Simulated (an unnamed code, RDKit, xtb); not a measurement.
# C5H11OP: which of the isomers drawn lies lowest?

A sample of isomers of C5H11OP is drawn. Aim: find which of them has the lowest free energy at 298.15 K, then its properties. The sample is small against all isomers, and the most stable one of this formula need not be in it.

Plan: many cheap relaxations first (GFN2-xTB), then density-functional screening, relaxation at B3LYP-D3(BJ)/def2-SVP, vibrations (at GFN2-xTB) and a final energy. The numbers are computed, not measured.

## (1) Drawing up candidates

Isomers were taken from a list of plausible structures; this is a sample, not all of them. That gives 14 candidates.

```csv
label,SMILES,spin
c045,C=C(C)P(C)(C)=O,singlet
c050,C=C[P@H]CCOC,singlet
c124,C=C[P@](C)(=O)CC,singlet
c225,CC[C@@H]1CC[P@@H]1=O,singlet
c261,C=C[P@H](=O)C(C)C,singlet
c518,CP(C)(=O)C1CC1,singlet
c547,CC[C@H]1C[P@H](=O)C1,singlet
c617,CP1CCOCC1,singlet
c625,CC[P@H](=O)C1CC1,singlet
c700,CCC[P@H]C(C)=O,singlet
c749,C=CCP(C)(C)=O,singlet
c882,C[C@@H]1CC[P@@]1(C)=O,singlet
c962,CCP1(=O)CCC1,singlet
c964,C=C[P@](C)COC,singlet
```

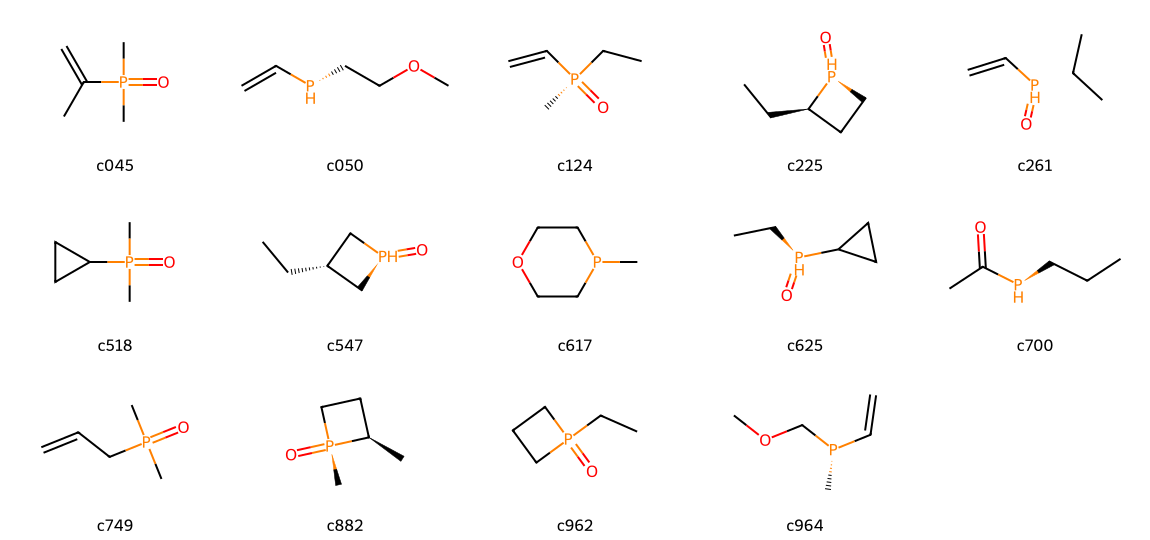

Structural formulas of the candidates.

Candidates are built by distance geometry, with a force field where one applies, in up to four conformers (letters a to d).

## (2) Search with GFN2-xTB

All 45 starts are relaxed the same way. One of them, c225d (taken from a list of plausible isomers, embedded by distance geometry and MMFF94), in full:

start.xyz reads:

```xyz
18
c225d
C     -1.743298     2.517815     1.063115
C     -1.271113     1.060518     0.773578
C     -2.249358     0.498918    -0.294782
C     -1.842875    -0.975880    -0.694544
C     -0.942723    -0.560430    -1.890957
O     -1.055528     2.010590    -2.134236
P     -2.045630     0.853808    -2.027484
H     -1.741295     3.148879     0.215075
H     -1.072184     2.911138     1.836023
H     -2.752318     2.529671     1.481997
H     -0.211631     1.104786     0.363864
H     -1.337935     0.513294     1.657754
H     -3.312881     0.564134     0.028787
H     -2.750966    -1.546769    -1.079838
H     -1.400956    -1.610467     0.010704
H     -0.876721    -1.277979    -2.744501
H      0.095031    -0.361574    -1.593613
H     -3.200028     0.606296    -2.865648
```

The run is started by

```console
$ xtb start.xyz --gfn 2 --opt
```

Standard output, cut to the lines that bear on the results:

```text
* xtb version 6.7.1
[...]
          :  # basis functions                  45          :
[...]
          :  # electrons                        42          :
[...]
          :  Hamiltonian                  GFN2-xTB          :
[...]
          :  net charge                          0          :
          :  unpaired electrons                  0          :
[...]
   *** convergence criteria satisfied after 12 iterations ***
[...]
   *** GEOMETRY OPTIMIZATION CONVERGED AFTER 13 ITERATIONS ***
[...]
   *** convergence criteria satisfied after 3 iterations ***
[...]
         ::                     SUMMARY                     ::
         :::::::::::::::::::::::::::::::::::::::::::::::::::::
         :: total energy             -22.935992448418 Eh    ::
         :: gradient norm              0.000527066355 Eh/a0 ::
         :: HOMO-LUMO gap              6.682961771649 eV    ::
         ::.................................................::
         :: SCC energy               -23.215562916373 Eh    ::
         :: -> isotropic ES            0.030202663904 Eh    ::
         :: -> anisotropic ES          0.004815173073 Eh    ::
         :: -> anisotropic XC          0.011532658408 Eh    ::
         :: -> dispersion             -0.013255068208 Eh    ::
         :: repulsion energy           0.279570467955 Eh    ::
         :: add. restraining           0.000000000000 Eh    ::
         :: total charge               0.000000000000 e     ::
         :::::::::::::::::::::::::::::::::::::::::::::::::::::
[...]
        21        2.0000           -0.4084791             -11.1153 (HOMO)
        22                         -0.1628848              -4.4323 (LUMO)
[...]
     #   Z          covCN         q      C6AA      α(0)
     1   6          3.753    -0.105    22.567     6.774
     2   6          3.879    -0.049    21.395     6.576
     3   6          3.837    -0.028    21.042     6.526
     4   6          4.367    -0.061    21.576     6.597
     5   6          3.784    -0.070    21.849     6.658
     6   8          0.808    -0.327    20.304     6.040
     7  15          4.286     0.128   154.680    22.341
     8   1          0.925     0.059     2.207     2.323
     9   1          0.925     0.042     2.426     2.436
    10   1          0.925     0.032     2.553     2.499
    11   1          0.924     0.049     2.335     2.389
    12   1          0.924     0.033     2.540     2.492
    13   1          0.925     0.041     2.431     2.438
    14   1          0.925     0.045     2.384     2.415
[...]
     #   Z sym  total        # sym  WBO       # sym  WBO       # sym  WBO
 ---------------------------------------------------------------------------
     1   6      3.995 --     2      1.018    10      0.988     9      0.986
                             8      0.977
     2   6      3.997 --     1      1.018     3      0.993    12      0.973
                            11      0.965
     3   6      3.993 --     2      0.993     4      0.981    13      0.960
                             7      0.914
     4   6      3.994 --     5      0.993    14      0.981     3      0.981
                            15      0.979
     5   6      3.996 --     4      0.993    16      0.963     7      0.962
                            17      0.947
     6   8      2.322 --     7      2.114
     7  15      5.041 --     6      2.114     5      0.962     3      0.914
                            18      0.871
[...]
molecular dipole:
                 x           y           z       tot (Debye)
 q only:       -0.389      -1.022       0.566
   full:       -0.547      -1.356       0.602       4.020
molecular quadrupole (traceless):
[...]
          | TOTAL ENERGY              -22.935992448418 Eh   |
          | GRADIENT NORM               0.000527066355 Eh/α |
          | HOMO-LUMO GAP               6.682961771649 eV   |
           -------------------------------------------------
[...]
```

## (3) The minima found

45 of the 45 relaxations converged; 2 ended on a minimum already found. 43 distinct structures remain, the lowest 22 here:

```csv
label,start,SMILES after,spin,energy (kcal/mol)
c882a,drawn,C[C@@H]1CC[P@@]1(C)=O,singlet,0.0
c225d,drawn,CC[C@@H]1CC[P@@H]1=O,singlet,2.0
c962a,drawn,CCP1(=O)CCC1,singlet,2.2
c547b,drawn,CC[C@H]1C[P@H](=O)C1,singlet,2.2
c962c,drawn,CCP1(=O)CCC1,singlet,2.4
c225c,drawn,CC[C@@H]1CC[P@@H]1=O,singlet,2.6
c225a,drawn,CC[C@@H]1CC[P@@H]1=O,singlet,2.6
c547a,drawn,CC[C@H]1C[P@H](=O)C1,singlet,3.4
c225b,drawn,CC[C@@H]1CC[P@@H]1=O,singlet,3.7
c518a,drawn,CP(C)(=O)C1CC1,singlet,6.2
c625d,drawn,CC[P@H](=O)C1CC1,singlet,7.6
c518b,drawn,CP(C)(=O)C1CC1,singlet,8.1
c625a,drawn,CC[P@H](=O)C1CC1,singlet,8.3
c625b,drawn,CC[P@H](=O)C1CC1,singlet,8.5
c625c,drawn,CC[P@H](=O)C1CC1,singlet,8.6
c045b,drawn,C=C(C)P(C)(C)=O,singlet,10.5
c045a,drawn,C=C(C)P(C)(C)=O,singlet,11.3
c749b,drawn,C=CCP(C)(C)=O,singlet,12.8
c749a,drawn,C=CCP(C)(C)=O,singlet,12.9
c749c,drawn,C=CCP(C)(C)=O,singlet,13.7
c261a,drawn,C=C[P@H](=O)C(C)C,singlet,14.3
c261d,drawn,C=C[P@H](=O)C(C)C,singlet,14.6
```

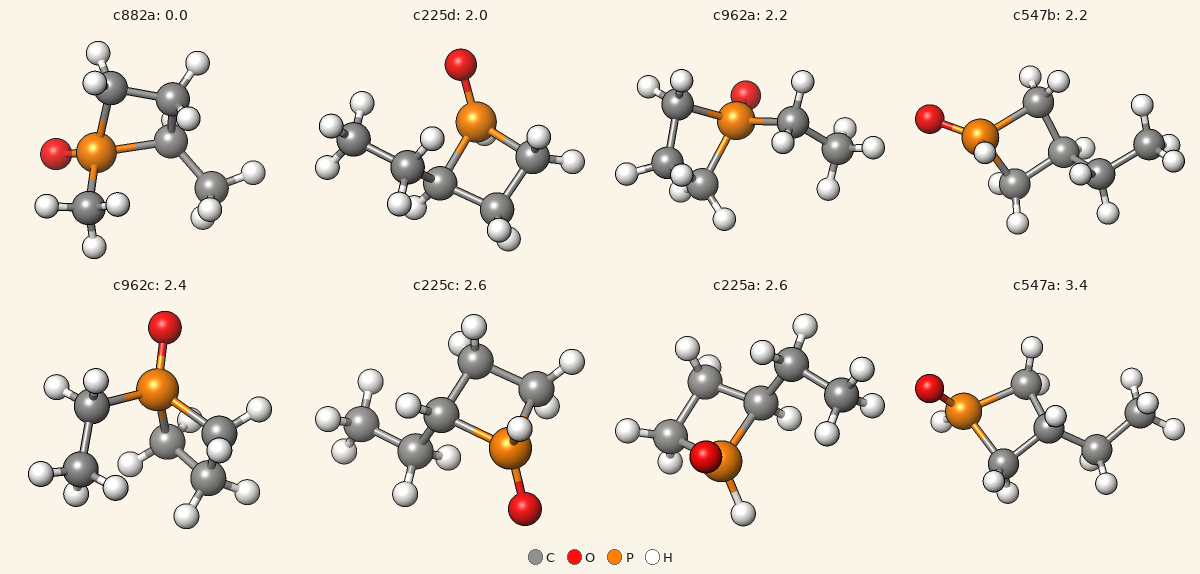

The 8 lowest minima that did not fall apart, with their GFN2-xTB energies in kcal/mol.

## (4) Screening with a density functional

A choice of the minima (the low ones first, few conformers of a pattern, up to a cap) and the lowest that fell apart get a single point at r2SCAN-D4/def2-SVP on the tight-binding geometry, and one at HF/STO-3G for comparison. The lowest singlets are also tried as triplets at the same geometry (label ending in t). Within 30 kcal/mol but not screened, among others: c225a, c225b, c625b, c625c, c749c, c261d, c261b, c124b, c124a, c261c and 4 more. The first, c882a:

input.yaml reads:

```yaml
crystal:
  periodic: [false, false, false]
  atoms:
    - {symbol: C, position_ang: [-1.916913, 0.343622, -1.166491]}
    - {symbol: C, position_ang: [-0.887424, -0.746848, -0.951182]}
    - {symbol: C, position_ang: [-0.088579, -0.714520, 0.368221]}
    - {symbol: C, position_ang: [1.260594, -1.210560, -0.183876]}
    - {symbol: C, position_ang: [1.241687, 0.942793, -2.252889]}
    - {symbol: O, position_ang: [0.919193, -1.702245, -3.022463]}
    - {symbol: P, position_ang: [0.715542, -0.775860, -1.904019]}
    - {symbol: H, position_ang: [-2.321136, 0.285692, -2.175318]}
    - {symbol: H, position_ang: [-2.738053, 0.232079, -0.459480]}
    - {symbol: H, position_ang: [-1.476842, 1.328929, -1.027613]}
    - {symbol: H, position_ang: [-1.350262, -1.729793, -1.088744]}
    - {symbol: H, position_ang: [-0.504212, -1.333035, 1.162662]}
    - {symbol: H, position_ang: [-0.005209, 0.307750, 0.736839]}
    - {symbol: H, position_ang: [1.366257, -2.292407, -0.101844]}
    - {symbol: H, position_ang: [2.146507, -0.736206, 0.231335]}
    - {symbol: H, position_ang: [2.287049, 0.906478, -2.554545]}
    - {symbol: H, position_ang: [1.123454, 1.588066, -1.389099]}
    - {symbol: H, position_ang: [0.649830, 1.313541, -3.087699]}
basis:
  gaussian: {orbitals: def2-SVP}
hamiltonian: {xc: {name: r2SCAN}, dispersion: d4}
scf: {lower_state_search: off}
```

The run is started by

```console
$ dft run input.yaml --threads 4 --pin off --max-ram 7830MiB --events-out events.jsonl --progress --plain --runs-dir runs
```

Standard output, cut to the lines that bear on the results:

```text
Warning: RAYON_NUM_THREADS=4 ignored (pool sized by the plan → 4); use --threads N
Functional definition: r2SCAN
  name "r2SCAN"
[...]
1778 factors; their error is unknown
[...]
mean field -16687.23258196 eV, -613.2444863747 hartree, gradient 1.5e-6 eV, S^2 0.000000; 0 other end points of the search recorded, 0 dependent functions left out
reference -16687.23259305 eV, -613.2444867821 hartree; 32, 32 occupied and 125, 125 virtual orbitals, 1778 factors
Total energy: -16687.35908004 eV, -613.2491350933 hartree
Checks for a lower state left out: stability, starts, cluster_reference, orbital_swaps, neighbouring_geometries, increment
```

Run time: 2.4 s. Hardware: 4 threads of Arm Neoverse V1, shared host; peak memory 0.22 GiB.

Relative energies in kcal/mol, each column from its lowest structure that stays in one piece:

```csv
label,SMILES,spin,GFN2-xTB,HF/STO-3G,r2SCAN-D4/def2-SVP
c882a,C[C@@H]1CC[P@@]1(C)=O,singlet,0.0,0.0,0.0
c045b,C=C(C)P(C)(C)=O,singlet,10.5,27.0,1.7
c962a,CCP1(=O)CCC1,singlet,2.2,1.6,2.2
c518a,CP(C)(=O)C1CC1,singlet,6.2,21.5,3.0
c045a,C=C(C)P(C)(C)=O,singlet,11.3,28.1,3.0
c962c,CCP1(=O)CCC1,singlet,2.4,3.0,3.2
c749a,C=CCP(C)(C)=O,singlet,12.9,28.4,3.3
c749b,C=CCP(C)(C)=O,singlet,12.8,28.6,3.4
c518b,CP(C)(=O)C1CC1,singlet,8.1,24.1,6.9
c225d,CC[C@@H]1CC[P@@H]1=O,singlet,2.0,11.5,10.2
c225c,CC[C@@H]1CC[P@@H]1=O,singlet,2.6,11.8,11.0
c547b,CC[C@H]1C[P@H](=O)C1,singlet,2.2,11.8,11.5
c547a,CC[C@H]1C[P@H](=O)C1,singlet,3.4,12.1,13.1
c625d,CC[P@H](=O)C1CC1,singlet,7.6,34.0,15.3
c261a,C=C[P@H](=O)C(C)C,singlet,14.3,41.3,15.4
c625a,CC[P@H](=O)C1CC1,singlet,8.3,35.5,18.1
c045bt,C=C(C)P(C)(C)=O,triplet,–,–,96.5
c882at,C[C@@H]1CC[P@@]1(C)=O,triplet,–,–,158.5
c962at,CCP1(=O)CCC1,triplet,–,–,162.0
```

## (5) Refinement at B3LYP-D3(BJ)/def2-SVP

6 candidates are relaxed at B3LYP-D3(BJ)/def2-SVP (chosen among the lowest in one piece, one conformer a pattern). The first, c882a:

Changes to input.yaml since step 4:

```diff
@@ -1 +1,4 @@
+basis:
+  gaussian:
+    orbitals: def2-SVP
 crystal:
@@ -21,5 +24,8 @@
     - {symbol: H, position_ang: [0.649830, 1.313541, -3.087699]}
-basis:
-  gaussian: {orbitals: def2-SVP}
-hamiltonian: {xc: {name: r2SCAN}, dispersion: d4}
-scf: {lower_state_search: off}
+hamiltonian:
+  xc: {name: B3LYP}
+  dispersion: d3bj
+scf:
+  lower_state_search: off
+relax:
+  f_tol: 0.006
```

The run is started by

```console
$ dft run input.yaml --threads 4 --pin off --max-ram 7830MiB --events-out events.jsonl --progress --plain --runs-dir runs
```

Standard output, cut to the lines that bear on the results:

```text
Warning: RAYON_NUM_THREADS=4 ignored (pool sized by the plan → 4); use --threads N
[...]
Functional definition: B3LYP
  name "B3LYP"
[...]
1751 factors; integrals over basis functions are off by at most 3.2e-4 eV
[...]
mean field -16692.67954241 eV, -613.4446584790 hartree, gradient 6.1e-6 eV, S^2 0.000000; 0 other end points of the search recorded, 0 dependent functions left out
[...]
reference -16692.67980339 eV, -613.4446680699 hartree; 32, 32 occupied and 125, 125 virtual orbitals, 1751 factors
relax step   1: F+E_penalty+E_count = -16693.53210975 eV  Δ(F+E_penalty+E_count) = +0.000e0 eV  max|allowed force component| = 1.679e0 eV/Å  Δτ_max = 0.0000 Å  (16 SCF iters, accepted)
[...]
relax step   3: F+E_penalty+E_count = -16693.62717433 eV  Δ(F+E_penalty+E_count) = -1.529e-2 eV  max|allowed force component| = 1.641e-1 eV/Å  Δτ_max = 0.0287 Å  (20 SCF iters, accepted)
[...]
Atom 9 at    -1.518544     1.344596    -1.139136 Å, force     0.000003     0.000898    -0.000109 eV/Å
Atom 10 at    -1.323435    -1.742549    -1.052602 Å, force    -0.000101    -0.001422    -0.000413 eV/Å
Atom 11 at    -0.476035    -1.237549     1.202425 Å, force    -0.000528     0.000360     0.000433 eV/Å
Atom 12 at     0.072392     0.373086     0.692290 Å, force     0.000131     0.000014     0.000114 eV/Å
Atom 13 at     1.337639    -2.337138    -0.109173 Å, force    -0.000295    -0.000484    -0.001673 eV/Å
Atom 14 at     2.220466    -0.802085     0.174591 Å, force     0.000173    -0.000292     0.000613 eV/Å
Atom 15 at     2.282944     0.921239    -2.483967 Å, force     0.000557    -0.000321    -0.000401 eV/Å
Atom 16 at     1.102540     1.549565    -1.282962 Å, force    -0.000156     0.001087     0.001103 eV/Å
Atom 17 at     0.630978     1.347002    -3.005600 Å, force     0.000109    -0.001229     0.000147 eV/Å
Dipole moment:    -0.154237     0.509573     0.646025 e Å
Checks for a lower state left out: stability, starts, cluster_reference, orbital_swaps, neighbouring_geometries, increment
```

Wall time 34 s (4 threads of Arm Neoverse V1, shared host); peak memory 0.44 GiB.

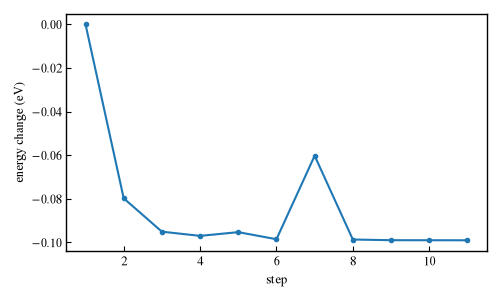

Energy along the run, all evaluated steps.

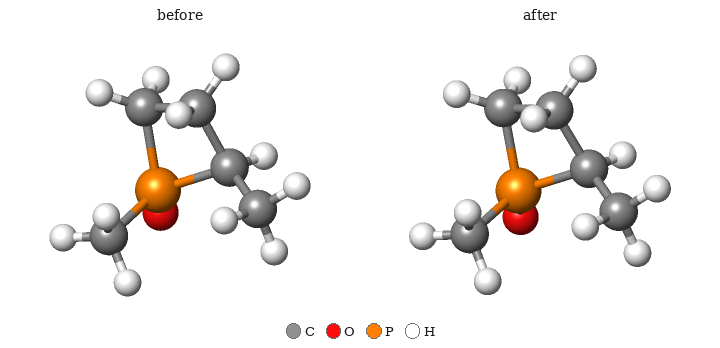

Before and after, at one scale.

After the run. Some bond lengths: C1–C2 1.519 Å, C2–C3 1.557 Å, C3–C4 1.554 Å, C2–P7 1.861 Å, C4–P7 1.855 Å, C5–P7 1.830 Å, O6–P7 1.498 Å, C1–H8 1.101 Å, C1–H9 1.103 Å, C1–H10 1.102 Å, C2–H11 1.104 Å, C3–H12 1.100 Å, C3–H13 1.102 Å, C4–H14 1.101 Å, C4–H15 1.099 Å, C5–H16 1.100 Å. Some angles: C1–C2–C3 119.4°, C1–C2–P7 122.2°, C3–C2–P7 88.3°, C2–C3–C4 98.4°, C3–C4–P7 88.7°, C2–P7–C4 78.7°, C2–P7–C5 106.5°, C2–P7–O6 123.0°, C4–P7–C5 105.8°, C4–P7–O6 123.5°.

## (6) After refinement

```csv
label,spin,r2SCAN-D4/def2-SVP (kcal/mol),"B3LYP-D3(BJ)/def2-SVP, relaxed (kcal/mol)",time
c045b,singlet,1.7,0.0,44 s
c882a,singlet,0.0,0.8,34 s
c749a,singlet,3.3,1.6,31 s
c962a,singlet,2.2,2.7,27 s
c518a,singlet,3.0,5.2,18 s
c225d,singlet,10.2,9.8,30 s
```

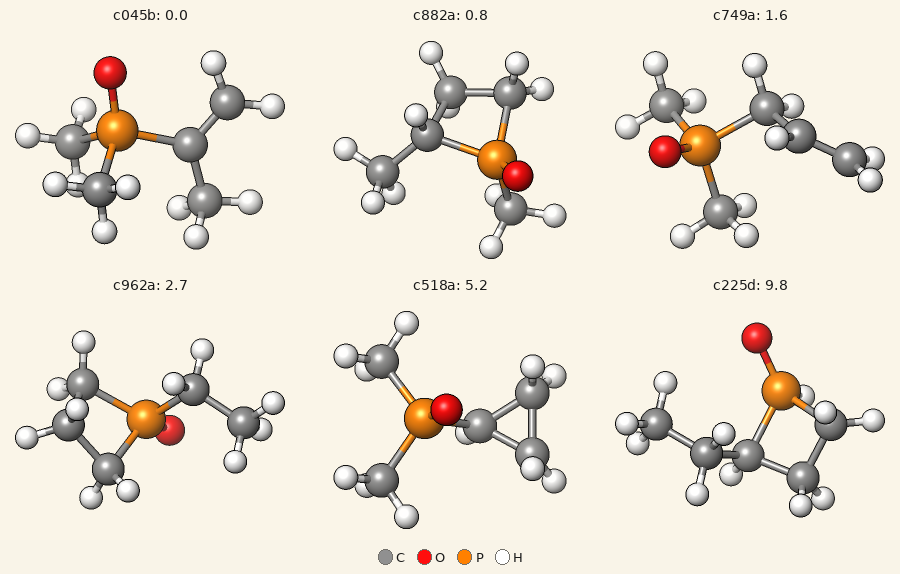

The relaxed structures, with energies at B3LYP-D3(BJ)/def2-SVP in kcal/mol.

## (7) Are they minima? Harmonic frequencies

The lowest few in one piece go on as finalists (c225d drops out). In this search the thermal terms come from GFN2-xTB at its own nearest minimum. The first, c045b:

start.xyz reads:

```xyz
18
c045b
C     -0.834363     1.283312    -1.956458
C     -0.854687    -0.049360    -1.826207
C     -1.482930    -0.991654    -2.818536
C      1.193762    -1.903616    -0.918183
C     -1.320894    -1.725017     0.504418
O      0.527512     0.374035     0.562970
P     -0.046334    -0.700356    -0.316253
H     -1.287527     1.781267    -2.820695
H     -0.356665     1.901162    -1.190529
H     -2.281508    -1.595841    -2.355680
H     -0.744588    -1.701319    -3.228634
H     -1.924290    -0.439667    -3.662232
H      1.681990    -2.364142    -0.046174
H      0.748912    -2.690197    -1.545771
H      1.953094    -1.356192    -1.495794
H     -0.875275    -2.179252     1.402117
H     -2.144118    -1.066203     0.817530
H     -1.711584    -2.517718    -0.150839
```

The run is started by

```console
$ xtb start.xyz --gfn 2 --ohess tight
```

Standard output, cut to the lines that bear on the results:

```text
* xtb version 6.7.1
[...]
          :  # basis functions                  45          :
[...]
          :  # electrons                        42          :
[...]
          :  Hamiltonian                  GFN2-xTB          :
[...]
          :  net charge                          0          :
          :  unpaired electrons                  0          :
[...]
   *** convergence criteria satisfied after 12 iterations ***
[...]
   *** GEOMETRY OPTIMIZATION CONVERGED AFTER 11 ITERATIONS ***
[...]
   *** convergence criteria satisfied after 3 iterations ***
[...]
         ::                     SUMMARY                     ::
         :::::::::::::::::::::::::::::::::::::::::::::::::::::
         :: total energy             -22.922505833388 Eh    ::
         :: gradient norm              0.000076426620 Eh/a0 ::
         :: HOMO-LUMO gap              4.805157231429 eV    ::
         ::.................................................::
         :: SCC energy               -23.243789351974 Eh    ::
         :: -> isotropic ES            0.035921318672 Eh    ::
         :: -> anisotropic ES          0.005285807086 Eh    ::
         :: -> anisotropic XC          0.013399795321 Eh    ::
         :: -> dispersion             -0.013409140655 Eh    ::
         :: repulsion energy           0.321283518586 Eh    ::
         :: add. restraining           0.000000000000 Eh    ::
         :: total charge               0.000000000000 e     ::
         :::::::::::::::::::::::::::::::::::::::::::::::::::::
[...]
        21        2.0000           -0.4053957             -11.0314 (HOMO)
        22                         -0.2288095              -6.2262 (LUMO)
[...]
molecular dipole:
                 x           y           z       tot (Debye)
 q only:       -0.576      -1.068      -0.884
   full:       -0.707      -1.343      -1.080       4.735
molecular quadrupole (traceless):
[...]
          | TOTAL ENERGY              -22.922505833389 Eh   |
          | TOTAL ENTHALPY            -22.764447307960 Eh   |
          | TOTAL FREE ENERGY         -22.810794712265 Eh   |
          | GRADIENT NORM               0.000076513668 Eh/α |
[...]
```

## (8) Zero-point energy and free-energy terms

As xtb prints them, at 298.15 K, with its own treatment of low modes:

```csv
label,SMILES,spin,lowest mode (cm⁻¹),zero-point (kcal/mol),G − E (kcal/mol)
c045b,C=C(C)P(C)(C)=O,singlet,7,92.1,70.1
c882a,C[C@@H]1CC[P@@]1(C)=O,singlet,105,94.6,74.0
c749a,C=CCP(C)(C)=O,singlet,54,92.0,70.1
c962a,CCP1(=O)CCC1,singlet,71,94.9,74.2
c518a,CP(C)(=O)C1CC1,singlet,42,93.2,72.0
```

[end of part 1 of 2]
